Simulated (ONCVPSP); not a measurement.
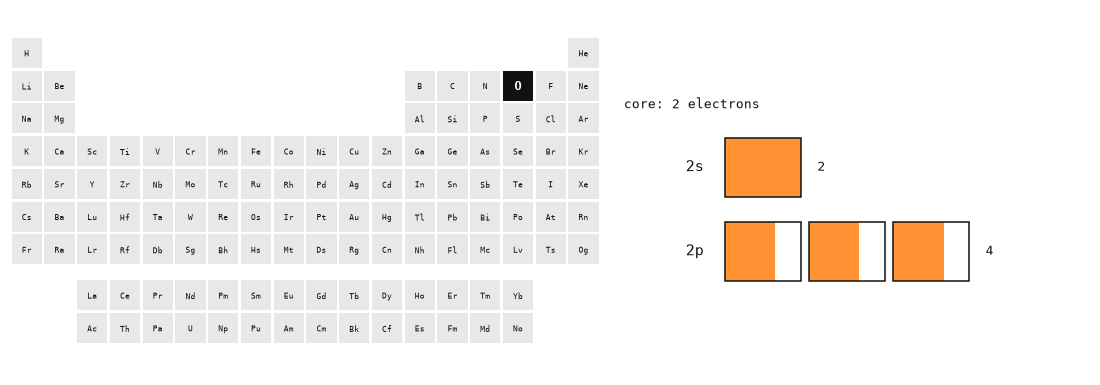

Left, the place of oxygen in the periodic table; right, the valence shells of the reference configuration: a box for each of the 2l + 1 orbitals, shaded by the share of the shell that is filled, with the electron count at the right.

## Run report: O, pseudopotential generation

Oxygen (O, Z = 8), core [He], reference valence 2s2 2p4, valence charge 6. Computed at this level: ONCV potential, LDA (Perdew-Wang 92), scalar-relativistic, made with ONCVPSP 4.0.1.

The program's output (extracts):
```
ONCVPSP  (Optimized Norm-Conservinng Vanderbilt PSeudopotential)
scalar-relativistic version 4.0.1

#   n    l    f        energy (Ha)
    1    0    2.00    -1.8774045E+01
    2    0    2.00    -8.7292515E-01
    2    1    4.00    -3.3800406E-01

Reference configufation results
  iterations    24
  all-electron total energy (Ha)   -7.45263262D+01

Begin loop to  construct optimized pseudo wave functions
and semi-local pseudopoentials for all angular momenta

   Wellstate for l =  0  n =  3
     eigenvalue =   2.4271
     asymptotic potential =   2.9271
     half-point radius =  1.6528

Calculating optimized projector #   1

 for l=   0

    Fraction of norm inside rc  0.112689
    Optimizing pswf for qcut=  13.61 a_B^-1,  ecut=  92.65 Ha
    Residual kinetic energy error=  2.38D-04 Ha

    Energy error per electron        Cutoff
         Ha          eV             Ha
         0.01000     0.27211       26.88
         0.00100     0.02721       63.20
         0.00010     0.00272      254.37
         0.00001     0.00027      578.35

Calculating optimized projector #   2

 for l=   0

    Fraction of norm inside rc  0.052926
    Optimizing pswf for qcut=  13.61 a_B^-1,  ecut=  92.65 Ha
    Residual kinetic energy error=  7.59D-04 Ha

    Energy error per electron        Cutoff
         Ha          eV             Ha
         0.01000     0.27211       42.38
         0.00100     0.02721       84.92
         0.00010     0.00272      491.61
         0.00001     0.00027      900.66

   Wellstate for l =  1  n =  3
     eigenvalue =   0.1620
     asymptotic potential =   0.6620
     half-point radius =  8.6497

Calculating optimized projector #   1

 for l=   1

    Fraction of norm inside rc  0.638404
    Optimizing pswf for qcut=  13.01 a_B^-1,  ecut=  84.60 Ha
    Residual kinetic energy error=  8.47D-10 Ha

    Energy error per electron        Cutoff
         Ha          eV             Ha
         0.01000     0.27211       31.97
         0.00100     0.02721       43.18
         0.00010     0.00272       52.84
         0.00001     0.00027       61.11

Calculating optimized projector #   2

 for l=   1

    Fraction of norm inside rc  0.054498
    Optimizing pswf for qcut=  13.01 a_B^-1,  ecut=  84.60 Ha
    Residual kinetic energy error=  6.36D-11 Ha

    Energy error per electron        Cutoff
         Ha          eV             Ha
         0.01000     0.27211       20.78
         0.00100     0.02721       33.79
         0.00010     0.00272       45.16
         0.00001     0.00027       54.83

   Wellstate for l =  2  n =  3
     eigenvalue =   0.1100
     asymptotic potential =   0.6100
     half-point radius = 19.0803

   Wellstate for l =  2  n =  4
     eigenvalue =   3.1100
     asymptotic potential =   3.6100
     half-point radius =  2.6296

   Wellstate for l =  2  n =  6
     eigenvalue =   6.1100
     asymptotic potential =   6.6100
     half-point radius =  3.2340

Calculating optimized projector #   1

 for l=   2

    Fraction of norm inside rc  0.000208
    Optimizing pswf for qcut=   6.81 a_B^-1,  ecut=  23.21 Ha
    Residual kinetic energy error=  7.67D-08 Ha

    Energy error per electron        Cutoff
         Ha          eV             Ha
         0.01000     0.27211        0.23
         0.00100     0.02721        0.61
         0.00010     0.00272        2.45
         0.00001     0.00027        7.97

Calculating optimized projector #   2

 for l=   2

    Fraction of norm inside rc  0.240892
    Optimizing pswf for qcut=   6.81 a_B^-1,  ecut=  23.21 Ha
    Residual kinetic energy error=  1.24D-03 Ha

    Energy error per electron        Cutoff
         Ha          eV             Ha
         0.01000     0.27211       16.42
         0.00100     0.02721       23.73
         0.00010     0.00272       43.03
         0.00001     0.00027       88.02

Calculating optimized projector #   3

 for l=   2

    Fraction of norm inside rc  0.090388
    Optimizing pswf for qcut=   6.81 a_B^-1,  ecut=  23.21 Ha
    Residual kinetic energy error=  5.20D-03 Ha

    Energy error per electron        Cutoff
         Ha          eV             Ha
         0.01000     0.27211       20.71
         0.00100     0.02721       28.55
         0.00010     0.00272       46.42
         0.00001     0.00027       98.79

Construct Vanderbilt / Kleinmman-Bylander projectors

B matrix Hermiticity error, ll=   0
   1   2    1.8982E-04

  Orthonormal projector coefficients -4.8751E+01  1.0263E+01

B matrix Hermiticity error, ll=   1
   1   2    1.3508E-05

  Orthonormal projector coefficients -2.2235E+00 -1.7352E+00

B matrix Hermiticity error, ll=   2
   1   2    2.9554E-06
   1   3    4.2077E-06
   2   3   -1.2930E-04

  Orthonormal projector coefficients -5.5999E+00  3.4398E+00 -1.7473E+00

Model core correction analysis
  based on d2Exc/dn_idn_j

d2excae - all-electron derivatives

   -4.339465D-02   -3.668015D-02
   -3.668162D-02   -3.414262D-02

d2excps - pseudofunction derivatives with no core correction

   -4.441113D-02   -3.988235D-02
   -3.988334D-02   -3.719792D-02

rms 2nd derivative error    2.778182E-03

Polynomial model core charge

d2excps - pseudofunction derivatives with core correction

   -4.299361D-02   -3.809532D-02
   -3.809654D-02   -3.484282D-02

rms 2nd derivative error    1.078865E-03

Pseudoatom total energy  -15.773211

Diagnostic tests using Vanderbilt-Kleinman-Bylander pseudopotentials
  1 or more projectors used as specified by nproj input data

   l    rcore       rmatch      e in        delta e   norm test  slope test

   0   0.6031116   0.6214234  -0.8729252  -0.0001026   1.0000078   1.0001948
   0   0.6031116   0.6214234   2.4270748  -0.0016161   1.0004078   1.0004078

   1   1.3524621   1.3935258  -0.3380041  -0.0000045   1.0000378   1.0000477
   1   1.3524621   1.3935258   0.1619959  -0.0000022   1.0000825   1.0000825

   2   1.4018870   1.4444513   0.1100000   0.0000068   1.0000442   1.0000442
   2   1.4018870   1.4444513   3.1100000   0.0000293   1.0001139   1.0001139
   2   1.4018870   1.4444513   6.1100000  -0.0000008   1.0002243   1.0002243

 Testing for bound ghosts
   n   l    E NL Schr. Eq   E Basis Diag.   E Cutoff

       0                      -13.476398    509.62  WARNING - GHOST(-)
   1   0       -0.873028       -0.473012    509.62

   2   1       -0.338009       -0.330518    165.07

 Testing for highly-localized positive-energy ghosts
       l    <radius>/rc     E Basis Diag.   E Cutoff

Test configuration 0

   n   l     f        eae           eps        diff
   1   0  2.0000  -18.77404474
   2   0  2.0000   -0.87292515   -0.87302779   -1.03D-04
   2   1  4.0000   -0.33800406   -0.33800856   -4.50D-06

    Total energies and differences
      AE_ref= -7.45263262D+01  AE_tst= -7.45263262D+01  dif=  0.00D+00
      PS_ref= -1.57732109D+01  PS_tst= -1.57732109D+01  dif= -1.42D-14
      PSP excitation error=  1.42D-14

Test configuration 1

   n   l     f        eae           eps        diff
   1   0  2.0000  -19.46682094
   2   0  2.0000   -1.44792827   -1.44812089   -1.93D-04
   2   1  3.0000   -0.90366975   -0.90281587    8.54D-04

    Total energies and differences
      AE_ref= -7.45263262D+01  AE_tst= -7.39168521D+01  dif=  6.09D-01
      PS_ref= -1.57732109D+01  PS_tst= -1.51640027D+01  dif=  6.09D-01
      PSP excitation error=  2.66D-04

Test configuration 2

   n   l     f        eae           eps        diff
   1   0  2.0000  -20.35414580
   2   0  2.0000   -2.13229951   -2.13135986    9.40D-04
   2   1  2.0000   -1.59331328   -1.58907619    4.24D-03

    Total energies and differences
      AE_ref= -7.45263262D+01  AE_tst= -7.26779270D+01  dif=  1.85D+00
      PS_ref= -1.57732109D+01  PS_tst= -1.39272791D+01  dif=  1.85D+00
      PSP excitation error=  2.47D-03

Test configuration 3

   n   l     f        eae           eps        diff
   1   0  2.0000  -21.42043782
   2   0  2.0000   -2.90719435   -2.90221997    4.97D-03
   2   1  1.0000   -2.39037665   -2.37782694    1.25D-02

    Total energies and differences
      AE_ref= -7.45263262D+01  AE_tst= -7.06945413D+01  dif=  3.83D+00
      PS_ref= -1.57732109D+01  PS_tst= -1.19517000D+01  dif=  3.82D+00
      PSP excitation error=  1.03D-02

Test configuration 4

   n   l     f        eae           eps        diff
   1   0  2.0000  -18.81777368
   2   1  6.0000   -0.36650064   -0.36708431   -5.84D-04

    Total energies and differences
      AE_ref= -7.45263262D+01  AE_tst= -7.34521217D+01  dif=  1.07D+00
      PS_ref= -1.57732109D+01  PS_tst= -1.47009084D+01  dif=  1.07D+00
      PSP excitation error=  1.90D-03
```

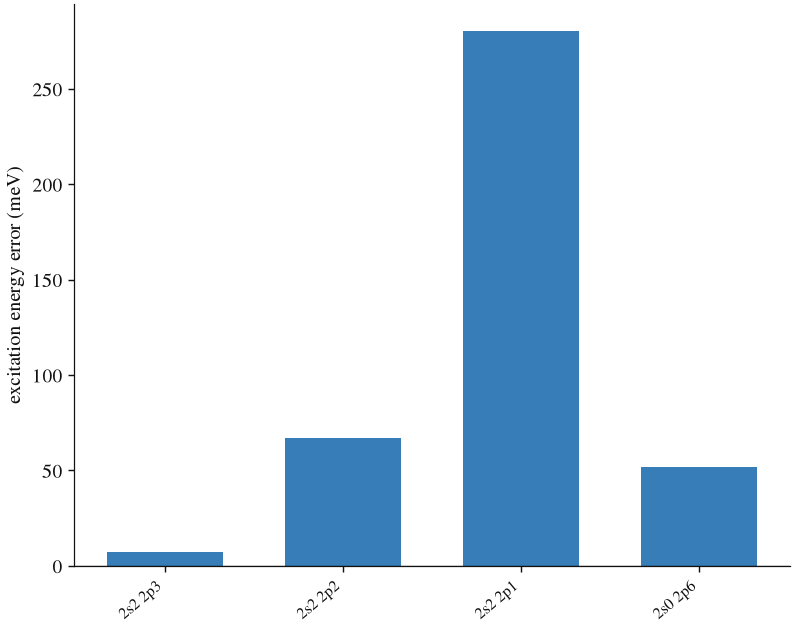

Errors, all-electron minus pseudo, of the energies of valence configurations relative to the unpolarised reference 2s2 2p4.

- Worst configuration: 2s2 2p1 (charge +3): the error is +280 meV on an all-electron energy of +104.27 eV relative to the reference, or 0.27 %. The potential isn't sound: its ghost test gives GHOST(-) flagged for s at -366.7 eV; no localised positive-energy state flagged.

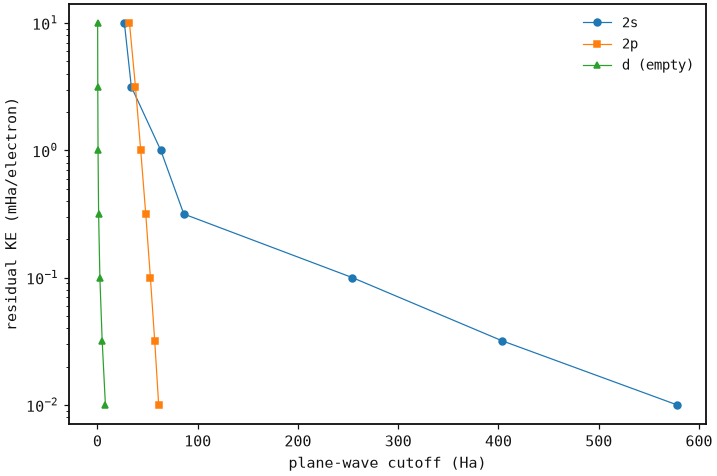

Residual kinetic energy of the pseudo-waves (the first of each channel, and further valence shells) beyond the plane-wave cutoff, as the generator prints it.

- Cutoffs for the occupied states: 63 Ha for 1 mHa and 254 Ha for 0.1 mHa per electron. The first is set by 2s.
- Hardest wave at 1 mHa per electron: 2s, with rc = 0.60 bohr and qcut = 13.6 1/bohr. The optimisation minimises, but can't always remove, the kinetic energy above qcut²/2 = 92.5 Ha, and a larger rc would as a rule soften the wave at some cost in transferability.
- Cutoffs for 1 mHa per electron: 2s: 63 Ha; 2p: 43 Ha; d (empty): 0.6 Ha.

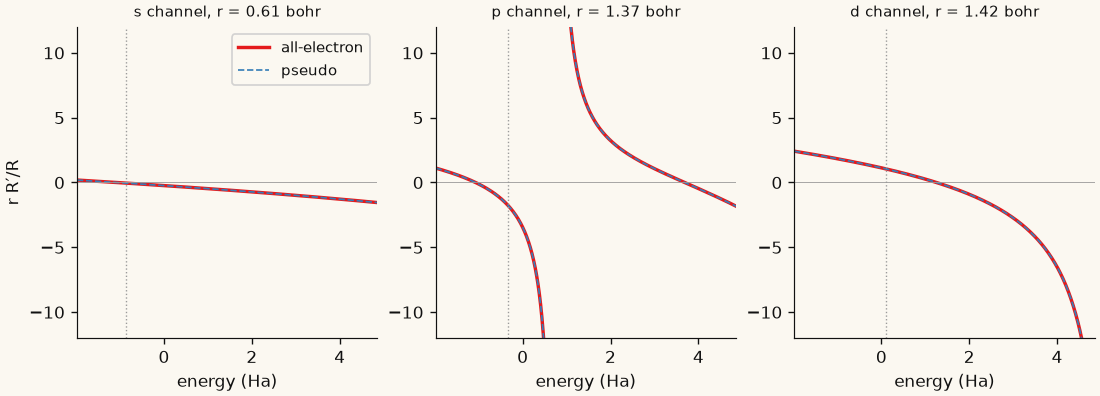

Logarithmic derivatives r R′/R at the test radius against energy, all-electron atom (solid) and pseudo-atom (dashed). Here R(r) is the radial function. The dotted line marks the reference energy of the channel. Not drawn: f: not judged.

- Zeros of the logarithmic derivative: s: all-electron -1.1 Ha, pseudo -1.1 Ha; p: all-electron -1.1 and 3.7 Ha, pseudo -1.1 and 3.7 Ha; d: all-electron 1.2 Ha, pseudo 1.2 Ha.
- Ghost states: the plot shows none: pseudo and all-electron curves have the same branches in all channels drawn. The separate test gives: GHOST(-) flagged for s at -366.7 eV; no localised positive-energy state flagged. The bound ghosts lie below the range of the plot.
- Poles, where the radial function vanishes at the test radius: s: all-electron at no energy in the range, pseudo at no energy in the range; p: all-electron at 0.8 Ha, pseudo at 0.8 Ha; d: all-electron at no energy in the range, pseudo at no energy in the range.

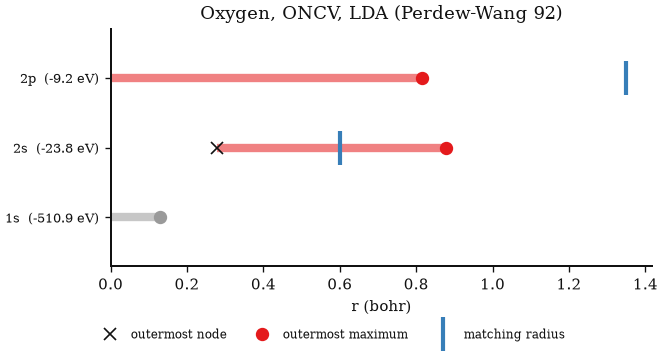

Outer shells of the all-electron reference atom: each bar runs from the outermost node (or the nucleus) to the outermost maximum of u(r); the tick is the radius chosen for the pseudo-wave. Shells without a tick have no pseudo-wave of their own. Levels, nodes and maxima are from ld1.x, scalar-relativistic.

- Radii against the shells: 2s: 0.60 bohr, between node and maximum; 2p: 1.35 bohr, outside the maximum.

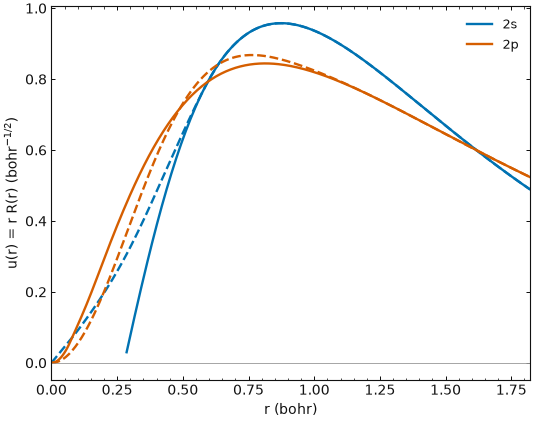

Pseudo-waves (dashed) against the all-electron radial functions (solid). The innermost oscillations of some all-electron curves aren't drawn. Reference configuration 2s2 2p4.

- Matching radii: 2s at 0.60 bohr; 2p at 1.35 bohr. The curves merge smoothly, so the plot gives these only roughly.
- Nodes of the pseudo-waves: 2s has no node; 2p has no node.
- Cutoffs needed: 63 Ha (loose) and 254 Ha (tight), as the cutoffs at which the residual kinetic energy of the hardest occupied pseudo-wave falls to 1 and 0.1 mHa per electron.

The input:
```
# ATOM AND REFERENCE CONFIGURATION
# atsym  z   nc   nv     iexc    psfile
  O 8.00    1    2  -001012      upf
#
#   n    l    f
    1    0    2.00
    2    0    2.00
    2    1    4.00
#
# PSEUDOPOTENTIAL AND OPTIMIZATION
# lmax
    2
#
#   l,   rc,      ep,       ncon, nbas, qcut
    0    0.60    0.00    3    7   13.60
    1    1.35    0.00    3    8   13.00
    2    1.40    0.11    4    7    6.80
#
# LOCAL POTENTIAL
# lloc, lpopt,  rc(5),   dvloc0
    4    5    0.50    2.00
#
# VANDERBILT-KLEINMAN-BYLANDER PROJECTORs
# l, nproj, debl
    0    2    3.30
    1    2    0.50
    2    3    3.00
#
# MODEL CORE CHARGE
# icmod, fcfact, rcfact
    1    0.25    0.00
#
# LOG DERIVATIVE ANALYSIS
# epsh1, epsh2, depsh
   -2.00    5.00    0.02
#
# OUTPUT GRID
# rlmax, drl
    6.00    0.01
#
# TEST CONFIGURATIONS
# ncnf
    4
# nvcnf
#   n    l    f
    2
    2    0    2.00
    2    1    3.00
#
    2
    2    0    2.00
    2    1    2.00
#
    2
    2    0    2.00
    2    1    1.00
#
    2
    2    0    0.00
    2    1    6.00
#
```

Command:
```bash
oncvpsp.x < O.dat > O.out
```

Key numbers:

- outcome: generated, with a ghost state
- cutoffs needed: 63 Ha and 254 Ha (the cutoffs at which the residual kinetic energy of the hardest occupied pseudo-wave falls to 1 and 0.1 mHa per electron)
- ghost test: GHOST(-) flagged for s at -366.7 eV; no localised positive-energy state flagged
- largest excitation error: +280 meV (all-electron minus pseudo) for 2s2 2p1, out of 4 test configurations
- rms error of d²Exc/dni dnj: 2.78 mHa without and 1.08 mHa with the model core
- range over which the phases arctan(r R′/R) at the test radius agree within 0.05 rad (a looser test near the poles than one of phase shifts): s: over the whole range computed; p: over the whole range computed; d: over the whole range computed; f: not judged, local potential alone
- hardware: 1 CPU thread, shared host
- wall time: 2.7 s

Notes:

The potential has a bound ghost state, so it can't be used as it stands.
